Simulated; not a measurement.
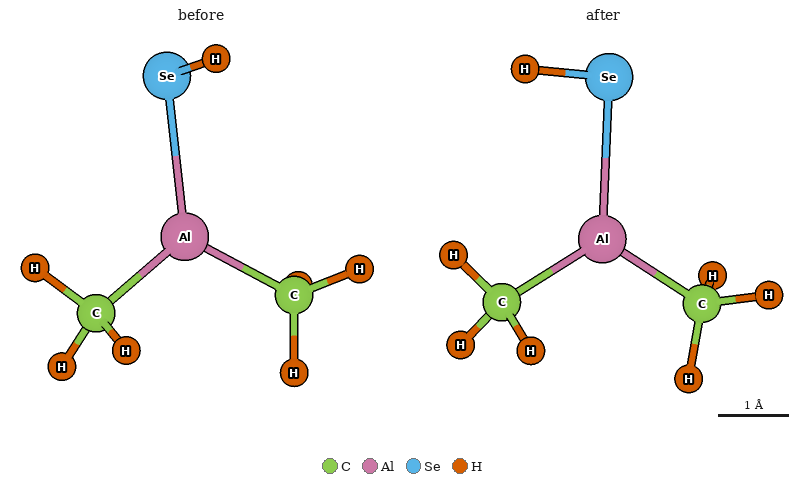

The structure of C2H7AlSe (coarse preliminary run) before (left) and after (right) a relaxation, at one scale.

A ball-and-stick model, seen at a tilt.

The start comes from a force field.

Level of theory: RKS PBE-D4/def2-SVP. Settings: force threshold 0.03 eV/Å; at most 200 steps.

**What changed between the two?**

The largest move after the best rigid fit is that of an H atom, 1.37 Å. Largest moves by element: H 1.37 Å, Se 0.61 Å, Al 0.24 Å, C 0.19 Å. Near-neighbour distances that change, for instance: C–H 1.165 → 1.108 Å, C–H 1.075 → 1.110 Å, C–H 1.137 → 1.110 Å, H–Se 1.465 → 1.486 Å. Bond angles that change, for instance: C–Al–C 119.1° → 124.0°, Al–C–H 109.9° → 114.3°, C–Al–Se 119.4° → 115.9°. Among other motions, groups turn about Al–Se by about 85°. After 12 geometry steps the energy has fallen by 0.443 eV. The largest force component goes from 1.9 to 0.022 eV/Å. The forces were under the threshold at step 3 (counted from 0), but the run went on from there. The run took of the order of 60 core-seconds on a shared host.
